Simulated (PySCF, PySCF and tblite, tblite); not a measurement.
# C6H10O2S: conformers and averaged spectra, part 2 of 2

PySCF and tblite. Atoms count from 0. The steps go on from the part before.

## 6. Shieldings, conformer 2: KT2/pcSseg-1 in cyclohexane

The job: settings as JSON, then the geometry in Å.

```
{"job": {"xc": "KT2", "basis": "pcSseg-1", "solvent": "cyclohexane", "kind": "nmr", "pop": false}, "charge": 0, "multiplicity": 1}
C     -1.429977     1.120923    -0.002615
C     -1.100561    -0.159636    -0.061066
C     -2.108585    -1.262273    -0.172824
C      0.345958    -0.601302    -0.017053
C      1.088900    -0.073932     1.225758
S      2.040688     1.057373     0.154539
O      3.457118     0.832968     0.208208
O      1.582145     2.416236     0.208804
C      1.198662     0.056588    -1.119270
H     -2.458419     1.437467    -0.033805
H     -0.688182     1.897175     0.078036
H     -1.929907    -1.847841    -1.074348
H     -3.118092    -0.863597    -0.210241
H     -2.029535    -1.934145     0.681648
H      0.391509    -1.691566    -0.075270
H      0.460093     0.412490     1.962794
H      1.748019    -0.798135     1.691548
H      0.638327     0.625042    -1.852799
H      1.902035    -0.614583    -1.599507
```

Log:

```text
coarse grid: 16512 points
cycle   1  E = -792.1371557925  dE =  1.778e+00  |g| = 1.288e+00  |ddm| = 4.270e+00
cycle   2  E = -790.6463105032  dE =  1.491e+00  |g| = 2.949e+00  |ddm| = 4.126e+00
cycle   3  E = -792.4086327088  dE = -1.762e+00  |g| = 4.408e-01  |ddm| = 3.502e+00
cycle   4  E = -792.4545177691  dE = -4.589e-02  |g| = 1.691e-01  |ddm| = 6.273e-01
cycle   5  E = -792.4608554175  dE = -6.338e-03  |g| = 5.976e-02  |ddm| = 1.920e-01
cycle   6  E = -792.4615542721  dE = -6.989e-04  |g| = 2.511e-02  |ddm| = 7.044e-02
cycle   7  E = -792.4617042978  dE = -1.500e-04  |g| = 8.145e-03  |ddm| = 2.638e-02
cycle   8  E = -792.4617196184  dE = -1.532e-05  |g| = 1.963e-03  |ddm| = 9.381e-03
cycle   9  E = -792.4617200020  dE = -3.836e-07  |g| = 1.452e-03  |ddm| = 2.840e-03
final grid: 155136 points
cycle  10  E = -792.5737500704  dE = -3.080e-04  |g| = 2.096e-02  |ddm| = 7.849e-02
cycle  11  E = -792.5736238220  dE =  1.262e-04  |g| = 3.213e-02  |ddm| = 4.083e-02
cycle  12  E = -792.5738239813  dE = -2.002e-04  |g| = 6.598e-03  |ddm| = 2.873e-02
cycle  13  E = -792.5738321271  dE = -8.146e-06  |g| = 1.834e-03  |ddm| = 6.603e-03
cycle  14  E = -792.5738327833  dE = -6.562e-07  |g| = 6.319e-04  |ddm| = 1.922e-03
cycle  15  E = -792.5738328622  dE = -7.885e-08  |g| = 1.854e-04  |ddm| = 6.198e-04
cycle  16  E = -792.5738328690  dE = -6.767e-09  |g| = 5.250e-05  |ddm| = 2.161e-04
cycle  17  E = -792.5738328695  dE = -5.862e-10  |g| = 1.338e-05  |ddm| = 6.002e-05
converged SCF energy = -792.5738328695

GIAO shielding tensors (ppm)
atom      isotropic    diamagn.    paramagn.     s11        s22        s33       span
  0 C       77.090     257.107    -180.017    -17.368     90.629    158.010    175.378
  1 C       27.370     262.725    -235.355    -85.206     19.665    147.650    232.856
  2 C      156.089     247.513     -91.423    133.648    149.295    185.326     51.678
  3 C      159.882     253.714     -93.832    147.437    150.102    182.107     34.670
  4 C      102.677     258.440    -155.763     57.164    105.286    145.581     88.416
  5 S      227.963    1053.116    -825.152     97.468    174.360    412.063    314.595
  6 O       58.804     396.954    -338.149     34.104     49.282     93.028     58.924
  7 O       89.995     402.623    -312.628     70.129     82.266    117.590     47.461
  8 C      102.681     258.441    -155.761     57.195    105.288    145.559     88.364
  9 H       26.453      31.626      -5.172     24.857     25.214     29.290      4.432
 10 H       25.336      34.640      -9.304     21.825     25.628     28.555      6.729
 11 H       29.474      29.697      -0.223     25.853     28.218     34.351      8.498
 12 H       29.720      29.237       0.484     25.781     28.243     35.138      9.357
 13 H       29.450      29.651      -0.202     25.853     28.137     34.359      8.505
 14 H       29.074      35.417      -6.343     24.272     29.349     33.600      9.328
 15 H       27.466      32.858      -5.392     24.089     27.224     31.085      6.996
 16 H       27.024      31.475      -4.451     23.843     26.989     30.241      6.397
 17 H       27.470      32.859      -5.389     24.085     27.233     31.092      7.006
 18 H       27.023      31.475      -4.452     23.843     26.990     30.235      6.392
```

Run time: 21 s. Hardware: 1 thread of AMD EPYC 9R45, shared host; peak memory 0.96 GiB.

This run: HOMO -6.24 eV, LUMO -0.97 eV; dipole 5.39 D.

## 7. Single-point energy, conformer 2: B3LYP/def2-SVP in cyclohexane

The job, as its differences from that of step 6:

```diff
@@ -1,2 +1,2 @@
-{"job": {"xc": "KT2", "basis": "pcSseg-1", "solvent": "cyclohexane", "kind": "nmr", "pop": false}, "charge": 0, "multiplicity": 1}
+{"job": {"xc": "B3LYP", "basis": "def2-SVP", "solvent": "cyclohexane", "kind": "sp"}, "charge": 0, "multiplicity": 1}
 C     -1.429977     1.120923    -0.002615
```

Log:

```text
coarse grid: 16512 points
cycle   1  E = -782.3755068840  dE =  1.901e+00  |g| = 1.212e+00  |ddm| = 5.027e+00
cycle   2  E = -781.5763899575  dE =  7.991e-01  |g| = 2.363e+00  |ddm| = 3.672e+00
cycle   3  E = -782.6472725384  dE = -1.071e+00  |g| = 2.555e-01  |ddm| = 2.740e+00
cycle   4  E = -782.6628463337  dE = -1.557e-02  |g| = 8.712e-02  |ddm| = 4.175e-01
cycle   5  E = -782.6646807732  dE = -1.834e-03  |g| = 2.196e-02  |ddm| = 1.154e-01
cycle   6  E = -782.6647859359  dE = -1.052e-04  |g| = 7.231e-03  |ddm| = 2.964e-02
cycle   7  E = -782.6647971432  dE = -1.121e-05  |g| = 2.548e-03  |ddm| = 8.806e-03
cycle   8  E = -782.6647985797  dE = -1.437e-06  |g| = 4.762e-04  |ddm| = 2.837e-03
final grid: 155136 points
cycle   9  E = -782.7847466601  dE = -5.339e-05  |g| = 6.368e-03  |ddm| = 6.010e-02
cycle  10  E = -782.7847361999  dE =  1.046e-05  |g| = 9.276e-03  |ddm| = 1.780e-02
cycle  11  E = -782.7847566885  dE = -2.049e-05  |g| = 1.885e-03  |ddm| = 1.189e-02
cycle  12  E = -782.7847574182  dE = -7.297e-07  |g| = 1.458e-04  |ddm| = 1.951e-03
cycle  13  E = -782.7847574212  dE = -3.016e-09  |g| = 1.029e-04  |ddm| = 2.972e-04
cycle  14  E = -782.7847574230  dE = -1.830e-09  |g| = 4.088e-05  |ddm| = 1.249e-04
cycle  15  E = -782.7847574234  dE = -3.165e-10  |g| = 9.959e-06  |ddm| = 5.200e-05
converged SCF energy = -782.7847574234
```

Run time: 10 s. Hardware: 1 thread of AMD EPYC 9R45, shared host; peak memory 0.81 GiB.

This run: HOMO -7.02 eV, LUMO 0.03 eV; dipole 5.47 D.

## 8. Shieldings, conformer 3: KT2/pcSseg-1 in cyclohexane

The job: settings as JSON, then the geometry in Å.

```
{"job": {"xc": "KT2", "basis": "pcSseg-1", "solvent": "cyclohexane", "kind": "nmr", "pop": false}, "charge": 0, "multiplicity": 1}
C      1.627312     1.383897     0.633706
C      1.193535     0.194281     0.251860
C      1.968283    -1.063059     0.510859
C     -0.092556    -0.017175    -0.505724
C     -1.073066     1.157516    -0.602962
S     -2.432513    -0.059270    -0.538240
O     -2.842218    -0.491228    -1.843038
O     -3.454415     0.239070     0.423878
C     -1.046674    -1.055554     0.110703
H      2.560799     1.494249     1.158040
H      1.087197     2.292442     0.436455
H      1.416030    -1.723049     1.178012
H      2.928939    -0.837318     0.964568
H      2.137993    -1.600861    -0.420792
H      0.152309    -0.346513    -1.521241
H     -1.117606     1.756393     0.300045
H     -0.996516     1.778102    -1.487502
H     -1.071102    -1.019969     1.194888
H     -0.955534    -2.072704    -0.250977
```

Log:

```text
coarse grid: 16512 points
cycle   1  E = -792.1382145661  dE =  1.788e+00  |g| = 1.290e+00  |ddm| = 4.298e+00
cycle   2  E = -790.6763704371  dE =  1.462e+00  |g| = 2.938e+00  |ddm| = 4.419e+00
cycle   3  E = -792.4123828109  dE = -1.736e+00  |g| = 4.320e-01  |ddm| = 3.758e+00
cycle   4  E = -792.4560829359  dE = -4.370e-02  |g| = 1.694e-01  |ddm| = 6.262e-01
cycle   5  E = -792.4621401679  dE = -6.057e-03  |g| = 6.963e-02  |ddm| = 2.040e-01
cycle   6  E = -792.4630995515  dE = -9.594e-04  |g| = 2.709e-02  |ddm| = 8.232e-02
cycle   7  E = -792.4632523959  dE = -1.528e-04  |g| = 8.830e-03  |ddm| = 2.822e-02
cycle   8  E = -792.4632681149  dE = -1.572e-05  |g| = 3.058e-03  |ddm| = 1.099e-02
cycle   9  E = -792.4632699708  dE = -1.856e-06  |g| = 1.078e-03  |ddm| = 3.544e-03
final grid: 155136 points
cycle  10  E = -792.5759155194  dE = -2.999e-04  |g| = 2.115e-02  |ddm| = 7.902e-02
cycle  11  E = -792.5757862147  dE =  1.293e-04  |g| = 3.260e-02  |ddm| = 4.201e-02
cycle  12  E = -792.5759918630  dE = -2.056e-04  |g| = 5.970e-03  |ddm| = 2.957e-02
cycle  13  E = -792.5759986113  dE = -6.748e-06  |g| = 1.747e-03  |ddm| = 6.488e-03
cycle  14  E = -792.5759992948  dE = -6.835e-07  |g| = 4.691e-04  |ddm| = 2.073e-03
cycle  15  E = -792.5759993367  dE = -4.192e-08  |g| = 1.745e-04  |ddm| = 5.335e-04
cycle  16  E = -792.5759993423  dE = -5.580e-09  |g| = 5.972e-05  |ddm| = 1.998e-04
cycle  17  E = -792.5759993430  dE = -6.885e-10  |g| = 1.629e-05  |ddm| = 6.751e-05
converged SCF energy = -792.5759993430

GIAO shielding tensors (ppm)
atom      isotropic    diamagn.    paramagn.     s11        s22        s33       span
  0 C       78.032     254.171    -176.139     -9.501     93.012    150.584    160.085
  1 C       40.065     260.418    -220.353    -66.666     34.169    152.692    219.359
  2 C      160.718     248.659     -87.941    145.032    150.955    186.166     41.134
  3 C      152.858     255.822    -102.965    140.403    143.611    174.558     34.155
  4 C      111.963     258.930    -146.968     66.933    105.633    163.322     96.388
  5 S      236.764    1052.792    -816.028     93.652    182.597    434.042    340.390
  6 O      116.429     400.496    -284.068     83.731     87.995    177.560     93.829
  7 O       52.375     398.017    -345.642     33.606     46.950     76.570     42.963
  8 C      109.341     259.237    -149.896     62.874    104.475    160.674     97.800
  9 H       26.445      30.724      -4.279     24.205     25.012     30.117      5.912
 10 H       26.825      33.607      -6.782     23.990     25.059     31.427      7.437
 11 H       29.657      30.706      -1.050     25.414     29.686     33.870      8.456
 12 H       29.648      29.428       0.220     25.733     27.990     35.220      9.487
 13 H       29.819      30.023      -0.204     25.778     28.598     35.081      9.303
 14 H       28.413      34.769      -6.356     24.984     27.480     32.773      7.789
 15 H       27.598      34.239      -6.641     23.925     28.701     30.167      6.241
 16 H       27.594      31.578      -3.983     24.397     26.364     32.021      7.624
 17 H       27.947      33.906      -5.959     24.204     29.310     30.327      6.123
 18 H       27.526      32.128      -4.602     23.731     27.514     31.334      7.603
```

Run time: 21 s. Hardware: 1 thread of AMD EPYC 9R45, shared host; peak memory 0.96 GiB.

In short: HOMO -6.49 eV, LUMO -0.91 eV; dipole 5.33 D.

## 9. Single-point energy, conformer 3: B3LYP/def2-SVP in cyclohexane

The job, as its differences from that of step 8:

```diff
@@ -1,2 +1,2 @@
-{"job": {"xc": "KT2", "basis": "pcSseg-1", "solvent": "cyclohexane", "kind": "nmr", "pop": false}, "charge": 0, "multiplicity": 1}
+{"job": {"xc": "B3LYP", "basis": "def2-SVP", "solvent": "cyclohexane", "kind": "sp"}, "charge": 0, "multiplicity": 1}
 C      1.627312     1.383897     0.633706
```

Log:

```text
coarse grid: 16512 points
cycle   1  E = -782.3748884618  dE =  1.914e+00  |g| = 1.219e+00  |ddm| = 5.018e+00
cycle   2  E = -781.5804757425  dE =  7.944e-01  |g| = 2.364e+00  |ddm| = 3.579e+00
cycle   3  E = -782.6497539857  dE = -1.069e+00  |g| = 2.507e-01  |ddm| = 2.626e+00
cycle   4  E = -782.6646131989  dE = -1.486e-02  |g| = 8.889e-02  |ddm| = 3.986e-01
cycle   5  E = -782.6664590852  dE = -1.846e-03  |g| = 2.742e-02  |ddm| = 1.138e-01
cycle   6  E = -782.6666157389  dE = -1.567e-04  |g| = 9.006e-03  |ddm| = 3.506e-02
cycle   7  E = -782.6666321321  dE = -1.639e-05  |g| = 2.535e-03  |ddm| = 1.033e-02
cycle   8  E = -782.6666334611  dE = -1.329e-06  |g| = 6.488e-04  |ddm| = 3.075e-03
final grid: 155136 points
cycle   9  E = -782.7871386818  dE = -4.839e-05  |g| = 6.572e-03  |ddm| = 4.682e-02
cycle  10  E = -782.7871267564  dE =  1.193e-05  |g| = 9.794e-03  |ddm| = 1.760e-02
cycle  11  E = -782.7871492727  dE = -2.252e-05  |g| = 1.848e-03  |ddm| = 1.152e-02
cycle  12  E = -782.7871499560  dE = -6.832e-07  |g| = 1.662e-04  |ddm| = 1.902e-03
cycle  13  E = -782.7871499595  dE = -3.482e-09  |g| = 1.263e-04  |ddm| = 3.339e-04
cycle  14  E = -782.7871499626  dE = -3.113e-09  |g| = 4.066e-05  |ddm| = 1.488e-04
cycle  15  E = -782.7871499629  dE = -3.149e-10  |g| = 1.036e-05  |ddm| = 4.842e-05
converged SCF energy = -782.7871499629
```

Wall time 10 s (1 thread of AMD EPYC 9R45, shared host); peak memory 0.82 GiB.

Key values: HOMO -7.29 eV, LUMO 0.07 eV; dipole 5.43 D.

## 10. Boltzmann average: properties at KT2/pcSseg-1 in cyclohexane

The job: settings as JSON, then the geometry in Å.

```
{"job": {"study": "conf", "smiles": "C=C(C)C1CS(=O)(=O)C1", "search": {"seed": 546, "n_embed": 60, "ff_keep": 14, "window": 3.0, "nmax": 8, "temps": [150, 200, 250, 298.15, 400], "t_ref": 298.15, "order": 0.001}, "level": {"nmr": {"xc": "KT2", "basis": "pcSseg-1", "solvent": "cyclohexane"}, "sp": {"xc": "B3LYP", "basis": "def2-SVP", "solvent": "cyclohexane"}}, "kind": "conf"}, "charge": 0, "multiplicity": 1}
C      1.627312     1.383897     0.633706
C      1.193535     0.194281     0.251860
C      1.968283    -1.063059     0.510859
C     -0.092556    -0.017175    -0.505724
C     -1.073066     1.157516    -0.602962
S     -2.432513    -0.059270    -0.538240
O     -2.842218    -0.491228    -1.843038
O     -3.454415     0.239070     0.423878
C     -1.046674    -1.055554     0.110703
H      2.560799     1.494249     1.158040
H      1.087197     2.292442     0.436455
H      1.416030    -1.723049     1.178012
H      2.928939    -0.837318     0.964568
H      2.137993    -1.600861    -0.420792
H      0.152309    -0.346513    -1.521241
H     -1.117606     1.756393     0.300045
H     -0.996516     1.778102    -1.487502
H     -1.071102    -1.019969     1.194888
H     -0.955534    -2.072704    -0.250977
```

Log:

```text
conformer  sym    E(xTB)   E(DFT)   G(298.15 K)  weight  dipole/D
    1     C1      0.000    0.248    0.613   0.2434    4.703
    2     Cs      0.270    0.695    1.335   0.0719    5.474
    3     C1      1.536    0.000    0.000   0.6847    5.433

mean shielding (ppm) by class
class atoms           150 K      200 K      250 K   298.15 K      400 K
  0 C  0             77.745     77.644     77.571     77.519     77.444
  1 C  1             39.495     39.173     38.901     38.688     38.353
  2 C  2            161.729    161.996    162.158     162.26    162.387
  3 C  3            153.321    153.546    153.728    153.868    154.083
  4 C  4,8          110.122    109.865    109.658    109.498    109.253
  5 S  5            235.494    234.994    234.619    234.342    233.931
  6 O  6            107.577    104.135    101.559      99.67     96.868
  7 O  7             58.444     60.783     62.527     63.803     65.691
  8 H  9             26.475     26.485     26.492     26.496     26.503
  9 H  10            26.751      26.71     26.677     26.651      26.61
 10 H  11,12,13      29.644     29.622     29.607     29.596      29.58
 11 H  14            28.444     28.461     28.476     28.487     28.505
 12 H  15,17         27.739     27.725     27.714     27.706     27.694
 13 H  16,18         27.488      27.46     27.438     27.422     27.398
```

The search (ETKDG, MMFF94s, GFN2-xTB) embedded 60 structures, kept 4 distinct ones after the force field and 3 after xTB; 3 were carried on (window 3.0 kcal/mol at the search's own energies). Energies: B3LYP/def2-SVP in cyclohexane with D3(BJ).

Conformer by conformer (298 K):

```
no.  group  mirror pair  ΔE xTB  ΔE DFT    ΔG  weight (%)  μ (D)  C2–C1–C3–C4 (°)     A, B, C (GHz)
  1     C1          yes    0.00    0.25  0.61        24.3   4.70               68  3.15, 0.98, 0.88
  2     Cs           no    0.27    0.69  1.33         7.2   5.47             -124  3.28, 0.95, 0.85
  3     C1          yes    1.54    0.00  0.00        68.5   5.43              169  3.27, 0.83, 0.78
```

Energies in kcal/mol. ΔG holds xTB vibrations and rotation, symmetry numbers and mirror pairs.

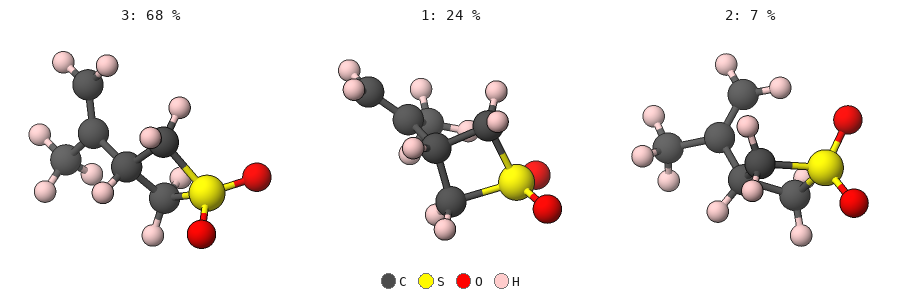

The conformers with their weights.

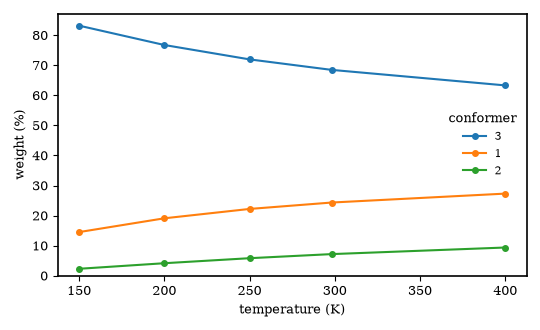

Weights against temperature.

How the weights hang on the way they are made:

```
                                  scheme    3   1   2  mean μ (D)
                         DFT free energy   68  24   7        5.26
            DFT energy, symmetry counted   55  36   9        5.17
                        DFT energy alone   51  33  16        5.20
            xTB energy, symmetry counted    5  72  23        4.92
                         xTB free energy    9  65  26        4.97
                   lowest conformer only  100   0   0        5.43
                           equal weights   33  33  33        5.20
conformers found from three starts alone   90   0  10        5.44
```

Shifts against references run at the same level (¹H TMS 31.61, ¹³C TMS 185.9 ppm of shielding), by class of atoms, at 298 K:

```
        atoms                           environment      no. 3     no. 1     no. 2   average
           C1       fully substituted alkene carbon      145.9     147.8     158.6     147.2
           C0                  terminal =CH2 carbon      107.9     109.7     108.8     108.4
       C4, C8                   sp3 CH2 bonded to S       75.3      77.7      83.2      76.4
           C3                        allylic sp3 CH       33.1      31.0      26.0      32.1
           C2                 allylic methyl carbon       25.2      17.5      29.8      23.7
           H9    hydrogen on a terminal =CH2 carbon       5.17      4.96      5.16      5.12
          H10    hydrogen on a terminal =CH2 carbon       4.79      5.07      6.28      4.96
     H16, H18    hydrogen on an sp3 CH2 bonded to S       4.05      4.46      4.59      4.19
     H15, H17    hydrogen on an sp3 CH2 bonded to S       3.84      4.02      4.14      3.91
          H14         hydrogen on an allylic sp3 CH       3.20      3.09      2.54      3.13
H11, H12, H13  hydrogen on an allylic methyl carbon       1.91      2.32      2.07      2.02
           S5                        sulfone sulfur    237 (σ)   229 (σ)   228 (σ)   234 (σ)
           O7                            S=O oxygen   52.4 (σ)  88.2 (σ)  90.0 (σ)  63.8 (σ)
           O6                            S=O oxygen  116.4 (σ)  64.6 (σ)  58.8 (σ)  99.7 (σ)
```

Effective distances for nuclear Overhauser effects, ⟨r⁻⁶⟩^(−1/6) over all pairs of two classes (Å): H9···H10 1.83; H15···H16 2.01; H14···H16 2.41; H10···H15 2.66; H9···H11 2.78; H10···H14 2.82; H14···H15 3.02; H11···H14 3.04.

## 11. Results

The summary covers parts 1 to 2.

```
                                         quantity                                                value
                                       conformers  3; the first in weight is no. 3 (C1), 68 % at 298 K
                          root-mean-square dipole                                               5.27 D
averaged ¹³C shifts (KT2/pcSseg-1 in cyclohexane)                   147.2, 108.4, 76.4, 32.1, 23.7 ppm
 averaged ¹H shifts (KT2/pcSseg-1 in cyclohexane)               5.12, 4.96, 4.19, 3.91, 3.13, 2.02 ppm
```

What this shows: Conformer 3 leads with 68 % at 298 K, and its share goes from 83 % at 150 K to 63 % at 400 K. xTB puts no. 1 lowest, DFT no. 3. Among conformers over 5 %, H10 differs by 1.49 ppm, while the average moves by 0.14 ppm from 150 to 400 K.
